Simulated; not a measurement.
# CH11NOSi3: molecular dynamics, part 2 of 2

The plan is to follow the molecule's vibrations and see whether its bonds hold. The start is relaxed first. Runs: 40 steps of 2 fs under a Nosé-Hoover thermostat at 2000 K; 150 steps of 1 fs at constant energy (fourth-order Milne integrator), with velocities drawn for 2000 K. SMILES of the start: C[Si@](N)([SiH3])O[SiH3].

RKS PBE0/6-31G.

## 5. What the atoms did

One step in 3; energies are changes from step 0:

```csv
time (fs),T (K),potential energy change (meV/atom),conserved energy change (meV/atom)
0.0,2000,0.0,0.00
6.0,945,136.4,13.78
12.0,1120,125.5,12.21
18.0,1611,106.7,19.68
24.0,1320,177.7,15.78
30.0,1536,201.1,26.92
36.0,2508,158.1,18.64
42.0,1887,313.5,33.19
48.0,2862,261.7,24.74
54.0,3891,211.4,25.88
60.0,2659,390.2,47.55
66.0,2926,340.9,37.61
72.0,2909,351.7,89.94
78.0,2986,338.2,157.64
80.0,3433,394.4,298.62
```

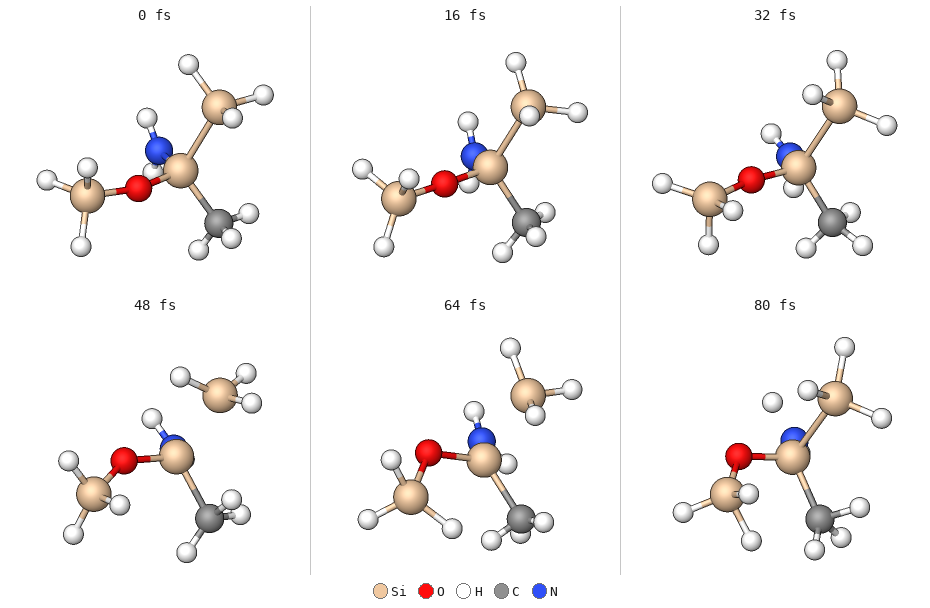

The system at six times, viewed from a chosen angle. Sticks join atoms within a bonding distance in each frame.

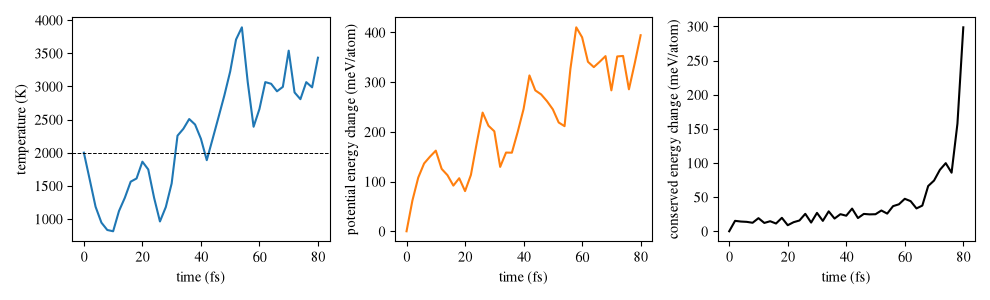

Traces against time; each panel has its own scale. The dashed line is the set temperature.

## 6. Snapshots as a file

Extended XYZ, with forces in eV/Å:

```xyz
17
time_fs=14.0 T=1320 dE=1.9169
Si   -0.239    0.014   -0.212    2.217   -2.823   -0.031
O    -0.640   -0.236    1.414    0.572    0.237    0.375
Si   -1.118   -0.506    3.001   -1.739    0.803    0.587
H    -2.446   -1.210    2.847    0.341   -0.672    0.225
H    -0.240   -0.988    4.163    0.121   -0.201   -0.857
H    -1.719    0.775    3.567    0.490    0.174   -0.078
C     1.684   -0.227   -0.413    0.128    2.107    2.572
H     2.131   -1.079    0.116   -0.719   -0.417    0.022
H     1.933   -0.370   -1.498    0.200    1.288    1.063
H     2.025    0.651    0.360    0.404   -1.363   -2.849
Si   -1.172    1.979   -0.897    0.733    1.225   -1.961
H    -2.487    1.772   -1.683    0.281    0.277    0.810
H    -0.959    3.031    0.184   -0.607   -0.255   -0.217
H    -0.235    2.531   -2.087   -0.681   -0.528    1.005
N    -0.596   -1.365   -1.228   -4.817    0.949   -2.339
H    -1.568   -1.304   -1.779    3.044   -0.891    1.607
H    -0.091   -2.229   -1.322    0.031    0.089    0.065
17
time_fs=26.0 T=963 dE=4.0585
Si   -0.227   -0.056   -0.232   -2.570    1.902    0.508
O    -0.744   -0.294    1.401    0.021    0.098   -1.015
Si   -1.126   -0.422    3.065    2.228   -3.461   -1.122
H    -2.253   -1.590    3.139    0.364    1.875    0.363
H     0.114   -1.423    3.561   -1.234    1.260   -0.006
H    -0.778    0.949    3.544   -0.869    0.112    0.661
C     1.631   -0.196   -0.307    2.906    0.058   -3.059
H     1.514   -1.167    0.260    2.080    0.521   -0.326
H     1.807   -0.380   -1.466   -0.740   -0.514    2.049
H     2.659    0.466   -0.283   -3.142   -1.318    1.633
Si   -1.172    2.025   -0.896   -0.567    0.129   -0.946
H    -2.649    1.989   -1.732    2.154   -0.056    0.441
H    -1.812    2.748    0.315    0.903    0.050   -0.341
H     0.262    2.609   -1.621   -2.198   -0.138    0.761
N    -0.562   -1.359   -1.376    6.275    1.695    4.259
H    -1.123   -1.869   -1.885   -4.750   -2.359   -3.065
H     0.286   -1.948   -1.191   -0.861    0.144   -0.795
17
time_fs=40.0 T=2210 dE=4.1812
Si   -0.304   -0.089   -0.228    3.381   -2.213   -1.280
O    -0.927   -0.365    1.322   -1.290    0.512    1.761
Si   -1.020   -0.381    3.083    0.272   -1.005    0.991
H    -2.466   -0.382    4.064    1.365   -0.908   -2.050
H     0.166   -1.479    3.287   -1.583    0.857    0.264
H    -0.677    0.778    4.024    0.691    0.383   -1.072
C     1.657   -0.281   -0.249   -1.038   -2.177    0.982
H     2.264   -1.019    0.342   -1.450    0.130    0.344
H     1.694   -0.760   -1.234    1.008    1.674   -0.424
H     2.013    0.625    0.124    1.564    2.104   -0.880
Si   -1.188    2.071   -0.872    0.260    1.865   -1.777
H    -1.856    2.107   -2.494    0.695   -0.117    2.499
H    -2.059    2.458    0.312   -0.392   -0.192   -0.456
H    -0.251    3.513   -0.859   -0.744   -2.179   -0.112
N    -0.378   -1.440   -1.530   -3.366    1.268    1.389
H    -1.425   -1.614   -1.562    2.034   -1.000   -1.231
H     0.328   -2.081   -1.964   -1.409    0.998    1.051
17
time_fs=54.0 T=3891 dE=3.5946
Si   -0.271   -0.240   -0.281   -0.522    1.875    1.517
O    -1.271   -0.414    1.335    2.763   -0.653   -1.713
Si   -0.838   -0.332    3.084   -1.751    0.808   -1.064
H    -2.397    0.061    3.183    1.471   -0.095    1.125
H    -0.603   -1.721    3.926    0.211    1.534   -0.934
H     0.220    0.968    3.233   -1.097   -1.813    0.218
C     1.687   -0.270   -0.115   -1.070    4.802   -0.258
H     1.999   -0.583    0.801    1.070   -2.388    2.591
H     2.410   -0.290   -0.878    0.519   -2.189   -1.926
H     2.099    0.799    0.050   -1.708   -0.113    0.285
Si   -1.208    2.144   -0.839    0.118   -2.354   -0.469
H    -0.830    2.079   -2.426   -0.702    0.614    1.504
H    -2.705    1.899   -0.405    0.884    0.459   -0.718
H    -0.668    3.321   -0.038    0.028   -0.255   -0.362
N    -0.462   -1.403   -1.575   -3.180   -0.772   -0.604
H    -1.336   -1.807   -2.050    2.016    1.159    1.350
H     0.387   -1.643   -2.016    0.952   -0.619   -0.543
17
time_fs=66.0 T=2926 dE=5.7952
Si   -0.259   -0.330   -0.258   -2.561    4.453    1.183
O    -1.393   -0.501    1.239    2.638   -0.491    0.393
Si   -0.729   -0.249    3.003   -0.237    0.011   -4.744
H    -1.893    0.434    3.481   -0.544    2.003    0.440
H    -0.842   -1.218    3.981    0.287   -2.746    1.594
H     0.748   -0.118    2.623   -0.421    0.825    0.846
C     1.723   -0.059    0.089   -2.994    0.220    1.190
H     1.626   -0.702    0.968    0.727    1.289    1.987
H     2.047   -0.952   -0.390    2.123    0.289   -2.471
H     2.092    1.086    0.200   -0.627   -3.582   -0.622
Si   -1.226    2.107   -0.785   -0.933   -5.723   -1.975
H    -0.560    2.616   -1.876    2.200    1.249   -2.285
H    -2.431    1.865   -1.680   -0.718    0.274    1.061
H    -0.916    2.907    0.238    0.045    2.686    3.378
N    -0.592   -1.368   -1.604    5.103   -1.800   -3.561
H    -1.245   -1.688   -2.310   -1.054    0.500    1.173
H     0.396   -1.545   -2.209   -3.034    0.543    2.413
17
time_fs=80.0 T=3433 dE=6.7045
Si   -0.354   -0.229   -0.189    2.339   -1.386   -2.310
O    -1.288   -0.628    1.188    0.184    0.546    1.514
Si   -0.690   -0.190    2.818    1.707    0.694   -1.406
H    -0.498    1.179    3.415   -1.407    0.355   -0.288
H    -0.945   -1.270    3.643   -1.449   -1.679    1.688
H     0.802   -0.313    2.926    0.330   -0.405   -0.513
C     1.528   -0.141    0.350    4.685    4.403   -1.869
H     2.101    0.047    1.378   -2.053   -1.169   -1.832
H     2.383   -0.580   -0.368   -2.324   -0.170    1.473
H     1.827    1.044   -0.089   -1.148   -2.533    1.038
Si   -1.192    1.972   -0.777   -0.680    1.530    1.337
H    -0.046    3.004   -0.890   -0.282   -0.580   -0.170
H    -2.230    2.348   -1.850    0.487   -0.569    0.132
H    -1.951    2.590    0.538    0.744   -0.805   -1.096
N    -0.538   -1.371   -1.699  -14.214   15.805   13.491
H    -1.839   -1.104   -1.559    4.915   -2.460   -2.167
H    -0.099   -1.910   -2.136    8.167  -11.577   -9.023
```

Reading of run 1. Against a set 2000 K the second half averages 2924 K with a spread of 487 K. In 80 fs the run doesn't reach equilibrium. The conserved energy strays from its start by at most 298.62 meV/atom, 116 % of the mean kinetic energy, which is poor: the step of 2 fs is too long for the fastest motion. The bonds all hold.

## 7. Run 2

150 steps of 1 fs at constant energy (fourth-order milne integrator), with velocities drawn for 2000 K, starting from the last frame of an earlier run, with new velocities.

The input, input.yaml:

```yaml
crystal:
  periodic: [false, false, false]
  atoms:
    - { symbol: Si, position_ang: [-0.353563, -0.228692, -0.189054] }
    - { symbol: O, position_ang: [-1.288182, -0.628432, 1.188532] }
    - { symbol: Si, position_ang: [-0.689591, -0.190131, 2.817855] }
    - { symbol: H, position_ang: [-0.498073, 1.178712, 3.415107] }
    - { symbol: H, position_ang: [-0.944745, -1.26973, 3.643221] }
    - { symbol: H, position_ang: [0.802247, -0.313302, 2.926351] }
    - { symbol: C, position_ang: [1.527953, -0.141156, 0.349706] }
    - { symbol: H, position_ang: [2.101295, 0.047343, 1.377731] }
    - { symbol: H, position_ang: [2.382812, -0.579505, -0.368262] }
    - { symbol: H, position_ang: [1.827261, 1.044429, -0.08899] }
    - { symbol: Si, position_ang: [-1.192494, 1.971942, -0.776788] }
    - { symbol: H, position_ang: [-0.045643, 3.004203, -0.890228] }
    - { symbol: H, position_ang: [-2.22973, 2.348223, -1.850078] }
    - { symbol: H, position_ang: [-1.950761, 2.589531, 0.537807] }
    - { symbol: "N", position_ang: [-0.537722, -1.371047, -1.69868] }
    - { symbol: H, position_ang: [-1.838565, -1.103771, -1.558668] }
    - { symbol: H, position_ang: [-0.098531, -1.91036, -2.135965] }
basis:
  gaussian: { orbitals: "6-31G" }
hamiltonian:
  xc: pbe0
md:
  timestep: 1.0
  n_steps: 150
  ensemble: nve_milne
  temperature: 2000.0
  initial_velocities: maxwell_boltzmann
  seed: 110759
```

Run with:

```bash
> dft run input.yaml --threads 1 --pin off --max-ram 2048MiB --backend cpu --events-out ev --progress --plain --runs-dir out
```

The log of the run (excerpt; [...] marks lines left out):

```text
Warning: RAYON_NUM_THREADS=1 ignored (pool sized by the plan → 1); use --threads N
[...]
Functional definition: PBE0
[...]
1183 factors; integrals over basis functions are off by at most 2.2e-4 eV
[...]
mean field -28361.37877146 eV, -1042.2614458183 hartree, gradient 2.8e-5 eV, S^2 0.000000; 0 other end points of the search recorded, 0 dependent functions left out
[...]
md step    54: t =    54.00 fs  T =  2451.5 K  F+E_penalty+E_count = -28363.37067022 eV  E_kin = 4.753258 eV  conserved = -28358.61741178 eV  (29 SCF iters)
[...]
md step    72: t =    72.00 fs  T =  2843.3 K  F+E_penalty+E_count = -28363.51650853 eV  E_kin = 5.512794 eV  conserved = -28358.00371486 eV  (31 SCF iters)
md step    73: t =    73.00 fs  T =  2766.3 K  F+E_penalty+E_count = -28363.14805216 eV  E_kin = 5.363543 eV  conserved = -28357.78450876 eV  (28 SCF iters)
```

## 8. The output, continued: dynamics from the last frame of an earlier run

Output, continued (excerpt; [...] marks lines left out):

```text
md step    74: t =    74.00 fs  T =  2479.5 K  F+E_penalty+E_count = -28362.50590793 eV  E_kin = 4.807592 eV  conserved = -28357.69831617 eV  (31 SCF iters)
[...]
md step    93: t =    93.00 fs  T =  2593.0 K  F+E_penalty+E_count = -28363.23579439 eV  E_kin = 5.027502 eV  conserved = -28358.20829212 eV  (32 SCF iters)
[...]
Atom 13 at    -1.627248     2.940172     0.396766 Å, force     0.346310    -0.253697    -0.771746 eV/Å
Atom 14 at    -0.858147    -1.459537    -0.848017 Å, force     2.987999    -3.788018     1.422431 eV/Å
Atom 15 at    -0.899558    -2.648192    -1.040629 Å, force     1.137255     4.835590     1.498794 eV/Å
Atom 16 at    -1.618512    -1.156452    -1.311727 Å, force    -3.729120     1.567153    -1.903286 eV/Å
Dipole moment:    -0.317267     0.016948    -0.438285 e Å
```

It took 23 min on 1 thread of Arm Neoverse V1, shared host; peak memory 0.23 GiB.

## 9. Frames and traces

The trajectory, every 8 steps (energies from step 0):

| time (fs) | T (K) | potential energy change (meV/atom) | total energy change (meV/atom) |
| --- | --- | --- | --- |
| 0.0 | 2000 | 0.0 | 0.00 |
| 8.0 | 3188 | -146.7 | -11.24 |
| 16.0 | 1853 | 9.4 | -7.34 |
| 24.0 | 3192 | -159.2 | -23.20 |
| 32.0 | 2259 | -82.8 | -53.29 |
| 40.0 | 2175 | -30.0 | -10.06 |
| 48.0 | 2918 | -74.3 | 30.42 |
| 56.0 | 3094 | -161.0 | -36.18 |
| 64.0 | 2919 | -91.0 | 13.78 |
| 72.0 | 2843 | -125.7 | -29.57 |
| 80.0 | 2725 | -110.0 | -27.27 |
| 88.0 | 2374 | -77.0 | -34.34 |
| 96.0 | 3131 | -147.6 | -18.61 |
| 104.0 | 2832 | -152.8 | -57.84 |
| 112.0 | 2224 | -81.6 | -56.09 |
| 120.0 | 3501 | -166.6 | 4.64 |
| 128.0 | 2414 | -91.3 | -44.19 |
| 136.0 | 3615 | -191.5 | -7.30 |
| 144.0 | 2744 | -96.9 | -12.14 |
| 150.0 | 1964 | -76.9 | -81.01 |

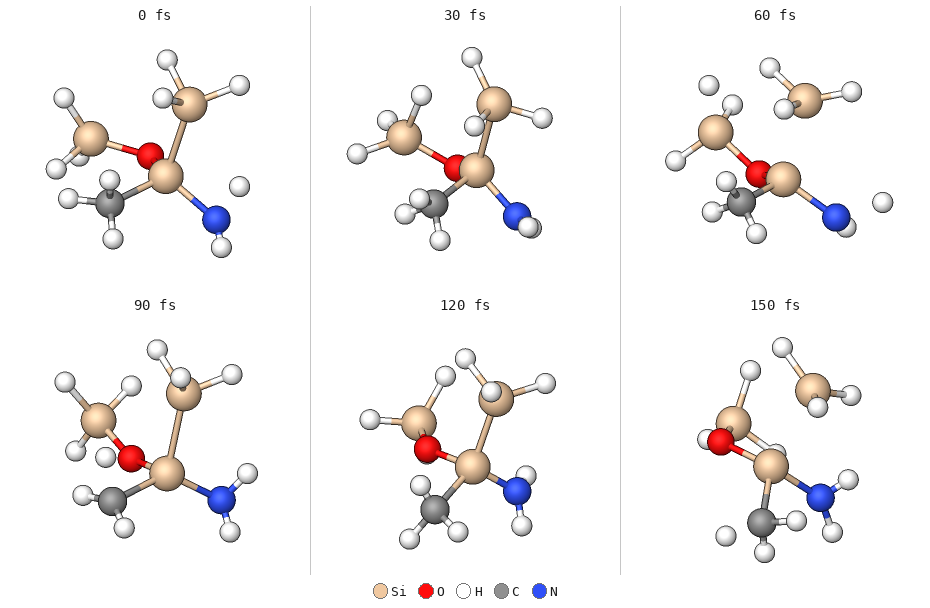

The system at six times, viewed from a chosen angle. Sticks join atoms within a bonding distance in each frame.

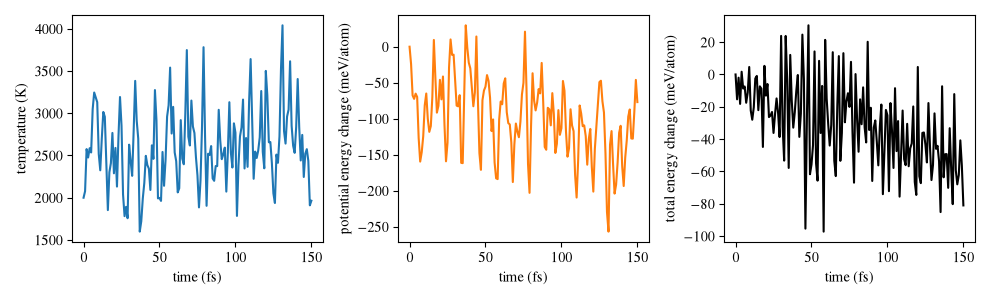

Traces against time; each panel has its own scale.

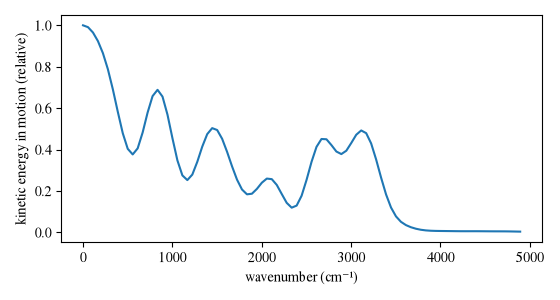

Power spectrum of the mass-weighted velocities; a run of 150 fs resolves no finer than about 440 cm⁻¹.

Maxima of the velocity power spectrum (cm⁻¹, relative height; resolution about 440 cm⁻¹): 830 (69), 1450 (50), 2060 (26), 2670 (45), 3110 (49).

## 10. Snapshots as a file

Positions (Å) and forces (eV/Å):

```xyz
17
time_fs=25.0 T=2851 dE=-2.2651
Si   -0.493   -0.192   -0.110    0.709    1.359   -0.287
O    -1.225   -0.957    1.278    0.927   -0.418   -0.138
Si   -0.712   -0.157    2.731   -1.874    1.879    1.405
H    -1.246    1.326    2.209    1.079   -1.223    1.130
H    -1.550   -0.479    4.038    0.541   -0.054   -1.211
H     0.748   -0.259    3.144   -0.278    0.044   -0.350
C     1.414   -0.055   -0.073    6.233    0.221    3.336
H     1.713   -0.435    1.056   -0.510    0.722   -2.262
H     1.930   -0.849   -0.665   -0.868    0.024    0.114
H     2.485    0.793   -0.178   -4.168   -1.481    0.278
Si   -1.099    2.021   -0.679    0.006   -1.570    0.059
H     0.225    2.346   -1.214    0.670    0.777    0.116
H    -1.658    1.440   -1.936   -1.094    0.771   -0.272
H    -1.663    2.836    0.431   -0.348    0.369   -0.405
N    -0.462   -1.211   -1.484    3.359    2.629   -3.136
H    -0.707   -2.131   -1.595   -1.058   -2.453   -0.465
H     0.413   -0.872   -2.145   -3.326   -1.594    2.088
17
time_fs=50.0 T=1998 dE=-0.9427
Si   -0.407   -0.172   -0.110    0.633   -3.388   -0.367
O    -0.946   -1.135    1.326   -0.038    2.515   -1.045
Si   -0.858   -0.084    2.796   -0.676   -2.723   -0.036
H    -0.833    1.348    2.543    0.397    0.957   -0.265
H    -2.293   -0.328    3.320    0.933    0.032    0.459
H     0.438   -0.718    3.345   -0.770    0.687    0.477
C     1.439   -0.073   -0.063    2.589    5.007   -2.550
H     2.242   -0.346    0.568    0.105   -0.347    2.026
H     1.764   -0.613   -0.964   -0.455    0.227   -0.408
H     1.849    1.306   -0.364   -1.267   -4.165    0.853
Si   -1.073    2.046   -0.679   -1.072    2.115   -1.441
H     0.098    2.917   -1.112    0.200   -0.545    0.204
H    -2.062    2.613   -1.849    0.679   -1.397    0.739
H    -1.698    2.969    0.312   -0.033   -0.244    0.803
N    -0.507   -1.437   -1.616    1.875    9.375   -1.083
H    -1.011   -2.148   -1.227   -3.376   -2.794    0.116
H    -0.894   -0.421   -2.298    0.275   -5.312    1.516
17
time_fs=75.0 T=2264 dE=-0.8534
Si   -0.192   -0.387   -0.357    0.184    3.124    2.906
O    -0.673   -0.764    1.310   -0.100   -0.756   -0.662
Si   -1.062   -0.182    2.881    3.243    2.312   -1.561
H    -0.025    1.178    2.767   -1.903   -1.013    0.423
H    -2.477   -0.192    3.155   -1.206    0.375   -0.041
H    -0.442   -0.677    4.118    0.353   -1.058    0.331
C     1.751    0.045   -0.044    1.020    2.562   -2.306
H     2.251   -0.230    0.873   -1.124    0.362    1.544
H     2.701   -0.364   -0.645   -2.493    1.286   -0.350
H     1.571    1.502   -0.157    1.308   -4.751    0.456
Si   -1.131    2.143   -0.682    2.186   -1.901    3.141
H     0.195    2.881   -0.953   -0.879    0.134   -0.218
H    -2.263    2.112   -1.496   -1.647    0.424   -1.879
H    -1.738    2.530    0.754    0.734   -0.199   -1.180
N    -1.008   -1.429   -1.476    4.164   -4.753    3.123
H    -0.489   -2.618   -1.273   -3.053    4.713   -2.069
H    -1.491   -0.953   -2.191   -0.788   -0.861   -1.658
17
time_fs=100.0 T=2770 dE=-1.9237
Si   -0.077   -0.161   -0.370   -2.932   -0.736   -0.859
O    -0.408   -0.429    1.274   -0.320    0.484    2.020
Si   -1.152   -0.224    2.827   -3.092   -2.522   -2.489
H    -0.837    0.724    3.834    1.290    1.211    0.937
H    -2.739    0.119    2.658    1.420   -0.097   -0.123
H    -1.307   -1.665    3.329    0.486    0.560    0.203
C     1.788   -0.010   -0.169    3.707   -0.858    3.337
H     1.929   -0.888    0.669   -0.858    2.647   -0.225
H     2.575   -0.617   -0.647   -0.058    1.330   -1.932
H     2.399    1.242    0.330   -2.388   -4.252   -1.707
Si   -1.119    1.947   -0.628   -1.048   -1.042   -2.777
H    -0.273    2.997   -1.255    0.228    0.256   -0.061
H    -2.362    1.711   -1.769    1.281    0.493    1.782
H    -1.403    2.292    0.755   -0.654    0.482    0.747
N    -1.215   -1.538   -1.268   -1.314    4.769    1.907
H    -0.784   -2.210   -1.775    1.838   -2.902   -1.909
H    -2.208   -1.349   -1.644    2.414    0.177    1.149
17
time_fs=125.0 T=2051 dE=-0.8360
Si   -0.105   -0.071   -0.208    4.430    1.457    1.064
O    -0.126    0.001    1.444   -1.651   -1.212    2.696
Si   -1.355   -0.398    2.663    4.208    0.824    1.572
H    -0.316    0.147    3.913   -1.736   -1.293   -1.161
H    -2.295    0.663    2.600   -1.653    0.929   -0.184
H    -1.934   -1.813    2.712    0.276    0.425   -0.087
C     1.723   -0.425   -0.473    1.614    4.820    0.067
H     2.407   -1.153   -0.066   -0.568   -0.314    1.947
H     2.169   -0.478   -1.456   -0.601    0.943   -1.238
H     2.079    0.997    0.024   -0.328   -4.262   -1.347
Si   -1.169    1.813   -0.679    1.339    4.014    0.487
H    -0.538    2.973   -1.533    0.231   -0.815    0.474
H    -2.365    1.836   -1.371   -2.564   -0.712   -1.362
H    -1.551    2.632    0.579    0.291   -0.531   -0.250
N    -0.928   -1.198   -1.022   -6.269  -11.688   -1.943
H    -0.534   -2.330   -1.281   -0.633    4.762    0.845
H    -2.004   -1.645   -0.647    3.615    2.654   -1.581
17
time_fs=150.0 T=1964 dE=-1.3078
Si    0.089    0.005   -0.041   -0.534   -1.761    0.866
O    -0.018    0.130    1.865    0.561   -0.266   -2.113
Si   -1.463   -0.461    2.651   -1.014    2.420   -4.293
H    -1.369   -1.325    3.677    0.647   -1.750    3.570
H    -2.548    0.690    2.693    0.797   -0.830    0.389
H    -1.862   -1.440    1.589   -0.776   -0.106   -0.111
C     1.763   -0.575   -0.934    3.244    6.139   -2.140
H     1.855   -1.575   -0.933   -0.119   -4.033    0.211
H     1.546   -0.240   -2.091    0.577   -0.775    2.788
H     3.119   -0.209   -0.760   -4.566   -0.561   -0.097
Si   -1.316    2.040   -0.817   -0.516   -2.889    2.007
H    -0.347    2.454   -1.833   -0.244    0.642   -0.859
H    -2.620    1.067   -0.997    1.203    1.408   -0.466
H    -1.627    2.940    0.397    0.346   -0.254   -0.772
N    -0.858   -1.460   -0.848    2.988   -3.788    1.422
H    -0.900   -2.648   -1.041    1.137    4.836    1.499
H    -1.619   -1.157   -1.312   -3.729    1.567   -1.903
```

Reading of run 2. The temperature starts at 2000 K and averages 2648 K in the second half, where it ranges from 1784 to 4041 K; the start was no minimum (force components up to 15.8 eV/Å), and the potential energy that it sheds (116 meV/atom) turns into motion, which in so few atoms is no thermal temperature. The total energy strays from its start by at most 97.22 meV/atom, 33 % of the mean kinetic energy, which is poor: the step of 1 fs is too long for the fastest motion. The bonds all hold.

## 11. Results

What follows sums up all 2 parts.

| quantity | value |
| --- | --- |
| relaxation of the start | 24 moves, 1.023 eV lower |
| run 1: length | 40 steps of 2 fs |
| run 1: temperature, first and last step | 2000 and 3433 K |
| run 1: temperature, second half | mean 2924 K, from 1887 to 3891 K |
| run 1: potential energy, second half | +312 meV/atom from this run's first step |
| run 1: largest change of the conserved energy | 298.62 meV/atom |
| run 1: bonds formed or broken | 0 |
| run 2: length | 150 steps of 1 fs |
| run 2: temperature, first and last step | 2000 and 1964 K |
| run 2: temperature, second half | mean 2648 K, from 1784 to 4041 K |
| run 2: potential energy, second half | -116 meV/atom from this run's first step |
| run 2: largest change of the total energy | 97.22 meV/atom |
| run 2: bonds formed or broken | 0 |

In words: Mean temperatures of the second halves: 2924 K, 2648 K. No bond formed or broke in any run. A run of 150 fs with 17 atoms shows the motion but fixes no equilibrium value. The nuclei move classically, without zero-point motion, which matters most for hydrogen. The basis is very small, so the numbers are rough.
